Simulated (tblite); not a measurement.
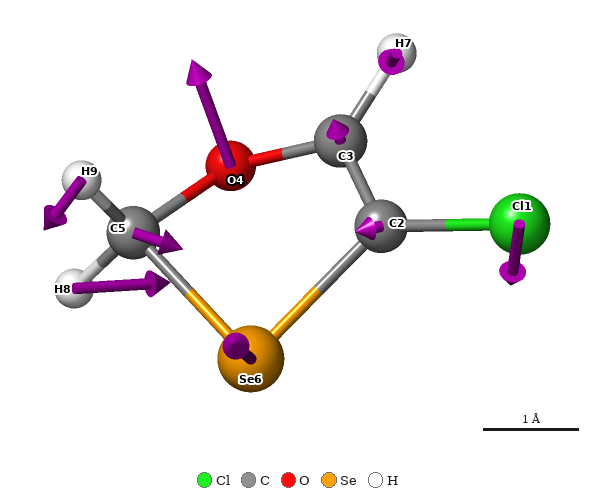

This is a relaxation of C3H3ClOSe. The starting structure is drawn; purple arrows show the displacements, 5 times their true length. The two geometries are superimposed by the best rigid fit.

A ball-and-stick model, seen at a tilt.

All numbers below come from GFN2-xTB geometry optimisation, gas phase (tblite). 

Q: What happened in the run?

A: After 38 geometry steps the energy has fallen by 0.608 eV. Se6 moves most after the best rigid fit: 0.29 Å. Largest moves by element: Se 0.29 Å, O 0.26 Å, H 0.23 Å, Cl 0.22 Å, C 0.11 Å. Near-neighbour distances that change, for instance: Cl1–C2 1.769 → 1.699 Å, C3–H7 1.112 → 1.076 Å, C2–Se6 1.957 → 1.928 Å, C2–C3 1.309 → 1.331 Å. Bond angles that change, for instance: O4–C5–Se6 94.4° → 109.4°, O4–C3–H7 122.4° → 114.2°, C3–C2–Se6 104.9° → 112.3°. Among other motions, torsion angles change about C3–O4 by about 25°, O4–C5 by about 20°.

Cost: the GFN2-xTB geometry optimisation behind this (9 atoms in its input) took 0.78 s (wall time) on one thread of Intel Xeon at 2.5 GHz, with a peak memory of 0.18 GiB. The host was shared, so the time is rough.
